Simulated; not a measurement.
Run report: RuPt$_{3}$Se$_{8}$, geometry relaxation (part 1 of 3)

The run: geometry relaxation of RuPt$_{3}$Se$_{8}$ (slab, 12 atoms in the cell). Method and program: DFT PBE+D3(BJ), scalar-relativistic, plane waves, PAW, spin-polarised.

It belongs to a series of runs on one base structure; here: Ru in place of Pt, atoms relaxed.

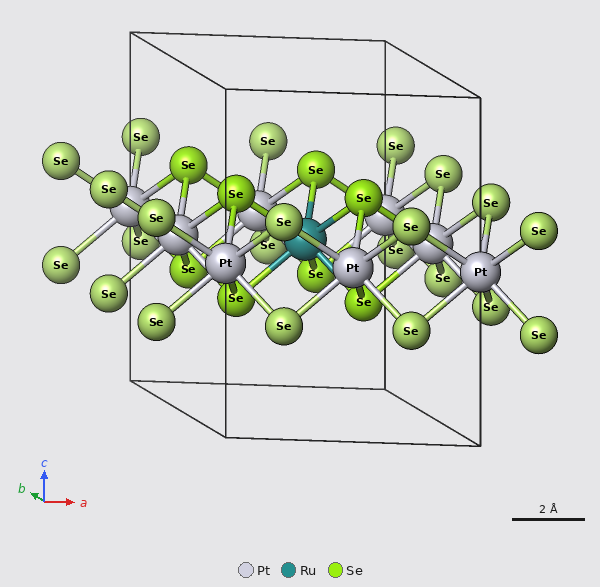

**Figure 1.** The input geometry (ball-and-stick view of the cell of the calculation, with the vacuum cut short, seen slightly off an axis; neighbours outside the cell are drawn fainter). An atom can appear more than once, as a periodic image. Near neighbours in the periodic cell (some may lie outside the picture): Pt has 6 Se at 2.55 Å; Ru has 6 Se at 2.55 Å; Se has 2 Pt at 2.55 Å and 1 Ru at 2.55 Å; Se has 3 Pt at 2.55 Å.

**Input file**
```yaml
crystal:
  lattice:
    - [7.1667164405, 0.0, 0.0]
    - [-3.5833582202, 6.2065584992, 0.0]
    - [0.0, 0.0, 20.9833668607]
  atoms:
    - { symbol: Pt, position: [0.0, 0.0, 0.500000001] }
    - { symbol: Pt, position: [0.0, 0.5, 0.500000001] }
    - { symbol: Pt, position: [0.5, 0.0, 0.500000001] }
    - { symbol: Ru, position: [0.5, 0.5, 0.500000001], spin: 1.0 }
    - { symbol: Se, position: [0.1666666667, 0.3333333333, 0.5710888505] }
    - { symbol: Se, position: [0.1666666667, 0.8333333333, 0.5710888505] }
    - { symbol: Se, position: [0.6666666667, 0.3333333333, 0.5710888505] }
    - { symbol: Se, position: [0.6666666667, 0.8333333333, 0.5710888505] }
    - { symbol: Se, position: [0.1666666667, 0.3333333333, 0.4289111495] }
    - { symbol: Se, position: [0.1666666667, 0.8333333333, 0.4289111495] }
    - { symbol: Se, position: [0.6666666667, 0.3333333333, 0.4289111495] }
    - { symbol: Se, position: [0.6666666667, 0.8333333333, 0.4289111495] }
basis:
  ecutwfc: 420.0
  fft_grid_basis: typed
kpoints:
  mp_grid: { grid: [6, 6, 1] }
hamiltonian:
  xc: pbe
  dispersion: d3bj
  pseudopotentials: { kind: paw }
scf:
  occupations: { method: gaussian, width: 0.05 }
output:
  forces: true
  eigenvalues: true
  populations: true
efield:
  axis: 3
  dipole_correction: true
  ramp_width: 0.04
magnetization:
  spin_polarized: true
relax:
  adjacent_minimum: "off"
  f_tol: 0.04
  max_steps: 40
```

Launch command:
```bash
dft run input.yaml --threads 4 --pin off --max-ram 8847MiB --backend cpu --events-out ev --progress --plain --runs-dir out
```

**The program's output**
```
Engine: dft, x86_64-unknown-linux-gnu
Pseudopotentials: kind: paw
Pseudopotential: Pt, paw, valence charge 18, recommended cutoff 420 eV (normal), Pt.paw
Pseudopotential: Ru, paw, valence charge 16, recommended cutoff 420 eV (normal), Ru.paw
Pseudopotential: Se, paw, valence charge 16, recommended cutoff 420 eV (normal), Se.paw
Functional definition: PBE
  parameter kappa = 0.804
  parameter beta = 0.06672455060314922
  exchange = pbe_x(kappa = kappa, mu = beta*pi^2/3)
  correlation = pbe_c(beta = beta)
Crystal: 12 atoms, lattice volume = 933.354 Å³
Basis set: ecut = 420 eV, 18137 PW (Γ), exchange–correlation on 96×96×288 points (8 copies of the dense FFT grid, shifted against one another)
Bands: 120, of which v1, the nominal top of the filled ones, is band 99 counted from 1 (98 counted from 0)
Symmetry: 6 space group operations
k-points: 7 of 36 (time reversal used)
Non-local potential: Pt, projectors of the file, l = 0: 3, l = 1: 2, l = 2: 2, l = 3: 1
Non-local potential: Ru, projectors of the file, l = 0: 3, l = 1: 2, l = 2: 2, l = 3: 1
Non-local potential: Se, projectors of the file, l = 0: 2, l = 1: 2, l = 2: 3, l = 3: 1
PAW form: soft (Blöchl's): semilocal exchange-correlation on the pseudo side does not see the compensation charge
PAW one-centre angular grid: Pt, 590 points (default); XC on 64 Gauss nodes
PAW one-centre angular grid: Ru, 590 points (default); XC on 64 Gauss nodes
PAW one-centre angular grid: Se, 590 points (default); XC on 64 Gauss nodes
Initial density: superposition of atomic densities (neutral atoms: chi_scale 0, normalization atom)
Starting moments: Σ|m| = 1 μB on 1 of 12 sites
Initial wavefunctions: pseudopotential atomic-orbital guess
Functional: x = pbe(κ = 0.804, μ = 0.2195149727645171), c = pbe(β = 0.06672455060314922)
SCF iter   1: F=—  HF=-87205.826242 eV  |F-HF|=—  |Δ(HF+E_count)|=         —  Δρ=1.83e-2 (↑1.83e-2 ↓1.83e-2)  dr2=1.29e1  dr2_m=4.79e-2  M=1.041 μB ∫|m|=1.111 μB  β_m=1.00  ethr=3.10e-3  p=-0.000 e·Å  D=-1.95e-13 V/Å  ΔV_dip=0.00 eV  dr2_dipole=2.18e-9  V_vac-E_F(+/−)=4.70/4.70 eV  ⟨swp⟩=7.8  Hψ=6683  notcnv=0  defer=23
Mixer restart at iter 1: flushing history
efield: sawtooth ramp at fractional position 0.9800 (placed from the atoms, in the widest stretch of the axis that holds none; the zero of the levels goes with the place), width 0.0400; the density the first Hamiltonian is built on has a dipole p = -0.000 e·Å; the dipole correction subtracts the counter field D = -1.95e-13 V/Å, which shifts the + side's vacuum level by +0.00 eV against the − side's; the planar-averaged density in the ramp window peaks in size at 1.2e-5 e/Å³
preconditioner: auto → LDOS  [metal: Δε(μ)=0.026 eV  Ē_g=8.832 eV  σ=0.050 eV  W_gap=0.28  n_scr=152 (ndim 8)  ℏωp=11.3 eV  f_vac=0.691  D(μ)=11.43/eV (n_scr^D=50)]
spin=Collinear: LDOS preconditioning applied to the charge; magnetization (m = ρ↑ − ρ↓) channel mixes plain (no charge-response kernel on spin).
SCF iter   2: F=—  HF=-87204.549424 eV  |F-HF|=—  |Δ(HF+E_count)|=    1.28e0  Δρ=1.29e-2 (↑1.29e-2 ↓1.29e-2)  dr2=7.25e0  dr2_m=1.86e-3  M=1.001 μB ∫|m|=1.123 μB  β_m=0.55  ethr=3.10e-3  p=0.000 e·Å  D=7.61e-6 V/Å  ΔV_dip=-0.00 eV  dr2_dipole=1.40e-7  V_vac-E_F(+/−)=4.67/4.67 eV  ⟨swp⟩=2.0  Hψ=2041  notcnv=0  defer=176
density mixer auto → msr1: a metal under ldos (density of states about μ 1.25 of a free-electron gas's, 152 screened modes)
SCF iter   3: F=—  HF=-87203.451252 eV  |F-HF|=—  |Δ(HF+E_count)|=    1.10e0  Δρ=3.77e-3 (↑3.77e-3 ↓3.50e-3)  dr2=6.36e-1  dr2_m=3.82e-2  M=0.848 μB ∫|m|=1.063 μB  β_m=0.66  ethr=3.10e-3  p=0.000 e·Å  D=1.15e-5 V/Å  ΔV_dip=-0.00 eV  dr2_dipole=3.04e-7  V_vac-E_F(+/−)=4.63/4.63 eV  ⟨swp⟩=2.0  Hψ=2071  notcnv=0  defer=179
SCF iter   4: F=—  HF=-87203.467153 eV  |F-HF|=—  |Δ(HF+E_count)|=   1.59e-2  Δρ=1.44e-3 (↑1.44e-3 ↓1.36e-3)  dr2=5.48e-2  dr2_m=1.08e-2  M=0.691 μB ∫|m|=0.885 μB  β_m=0.71  ethr=3.21e-4  p=0.000 e·Å  D=1.55e-6 V/Å  ΔV_dip=-0.00 eV  dr2_dipole=3.00e-8  V_vac-E_F(+/−)=4.65/4.65 eV  ⟨swp⟩=2.2  Hψ=2203  notcnv=0  defer=176
SCF iter   5: F=—  HF=-87203.493803 eV  |F-HF|=—  |Δ(HF+E_count)|=         —  Δρ=1.12e-3 (↑1.12e-3 ↓1.11e-3)  dr2=1.54e-3  dr2_m=1.02e-2  M=0.563 μB ∫|m|=0.692 μB  β_m=0.71  ethr=2.77e-5  p=-0.000 e·Å  D=-1.84e-6 V/Å  ΔV_dip=0.00 eV  dr2_dipole=9.02e-11  V_vac-E_F(+/−)=4.67/4.67 eV  ⟨swp⟩=2.0  Hψ=2404  notcnv=0  defer=176
SCF iter   6: F=—  HF=-87203.494747 eV  |F-HF|=—  |Δ(HF+E_count)|=   9.44e-4  Δρ=5.85e-4 (↑5.07e-4 ↓5.85e-4)  dr2=2.35e-4  dr2_m=2.52e-3  M=0.539 μB ∫|m|=0.643 μB  β_m=0.86  ethr=7.76e-7  p=-0.000 e·Å  D=-1.26e-6 V/Å  ΔV_dip=0.00 eV  dr2_dipole=2.33e-11  V_vac-E_F(+/−)=4.68/4.68 eV  ⟨swp⟩=3.0  Hψ=3126  notcnv=0  defer=176
SCF iter   7: F=—  HF=-87203.494840 eV  |F-HF|=—  |Δ(HF+E_count)|=   9.30e-5  Δρ=7.20e-5 (↑7.20e-5 ↓6.50e-5)  dr2=1.86e-4  dr2_m=1.33e-5  M=0.527 μB ∫|m|=0.604 μB  β_m=0.79  ethr=1.19e-7  p=0.000 e·Å  D=4.02e-8 V/Å  ΔV_dip=-0.00 eV  dr2_dipole=1.26e-11  V_vac-E_F(+/−)=4.68/4.68 eV  ⟨swp⟩=3.0  Hψ=3915  notcnv=0  defer=176
SCF iter   8: F=—  HF=-87203.494844 eV  |F-HF|=—  |Δ(HF+E_count)|=   4.36e-6  Δρ=3.15e-5 (↑3.15e-5 ↓2.79e-5)  dr2=5.72e-5  dr2_m=2.65e-6  M=0.529 μB ∫|m|=0.603 μB  β_m=0.66  ethr=9.41e-8  p=0.000 e·Å  D=2.55e-7 V/Å  ΔV_dip=-0.00 eV  dr2_dipole=3.04e-12  V_vac-E_F(+/−)=4.68/4.68 eV  ⟨swp⟩=2.0  Hψ=2969  notcnv=0  defer=176
SCF iter   9: F=—  HF=-87203.494849 eV  |F-HF|=—  |Δ(HF+E_count)|=   4.73e-6  Δρ=1.35e-5 (↑1.35e-5 ↓1.25e-5)  dr2=7.42e-7  dr2_m=1.26e-6  M=0.530 μB ∫|m|=0.603 μB  β_m=0.76  ethr=2.89e-8  p=0.000 e·Å  D=1.49e-7 V/Å  ΔV_dip=-0.00 eV  dr2_dipole=5.30e-13  V_vac-E_F(+/−)=4.68/4.68 eV  ⟨swp⟩=2.0  Hψ=2244  notcnv=0  defer=176
SCF iter  10: F=—  HF=-87203.494855 eV  |F-HF|=—  |Δ(HF+E_count)|=   6.39e-6  Δρ=5.38e-6 (↑4.42e-6 ↓5.38e-6)  dr2=2.80e-7  dr2_m=1.78e-7  M=0.531 μB ∫|m|=0.603 μB  β_m=0.77  ethr=3.75e-10  p=0.000 e·Å  D=5.62e-8 V/Å  ΔV_dip=-0.00 eV  dr2_dipole=3.79e-14  V_vac-E_F(+/−)=4.68/4.68 eV  ⟨swp⟩=3.0  Hψ=3544  notcnv=0  defer=176
SCF iter  11: F=-87203.494856 eV  HF=-87203.494856 eV  |F-HF|=1.38e-7  |Δ(HF+E_count)|=   3.51e-7  Δρ=1.94e-6 (↑1.94e-6 ↓1.64e-6)  dr2=1.07e-8  dr2_m=2.57e-8  M=0.532 μB ∫|m|=0.604 μB  ethr=1.41e-10  p=0.000 e·Å  D=3.88e-8 V/Å  ΔV_dip=-0.00 eV  dr2_dipole=7.10e-14  V_vac-E_F(+/−)=4.68/4.68 eV  ⟨swp⟩=13.8  Hψ=7549  notcnv=0
SCF 1 converged in 11 iterations: F = -87203.494856 eV  dr2 = 1.07e-8
  greatest PAW one-centre occupation: 1.000 electrons in one spin orbital (limit 2), on the Pt atom at site 2 (counted from 0), in its partial waves of l = 0
relax step   1: F+E_penalty+E_count = -87203.49485578 eV  Δ(F+E_penalty+E_count) = +0.000e0 eV  max|allowed force component| = 4.844e-1 eV/Å  Δτ_max = 0.0000 Å  (11 SCF iters, dr2 threshold 4.00e-5 eV, accepted)
Initial density: handed on by an earlier stage of this run
Starting moments: Σ|m| = 1 μB on 1 of 12 sites; this step starts from the density that it was given
Initial wavefunctions: those handed on with the density
iter 1 solved again at ethr=2.86e-5 eV; its pass at ethr=3.10e-3 eV (dr2=5.67e-2 eV) is discarded
```

Timing: the PBE+D3(BJ) relaxation behind this (12 atoms in its input) took 6 min on 4 threads of AMD EPYC 7R43 (Zen 3), with a peak memory of 3.1 GiB. The host was shared with other jobs. The program was a development build.
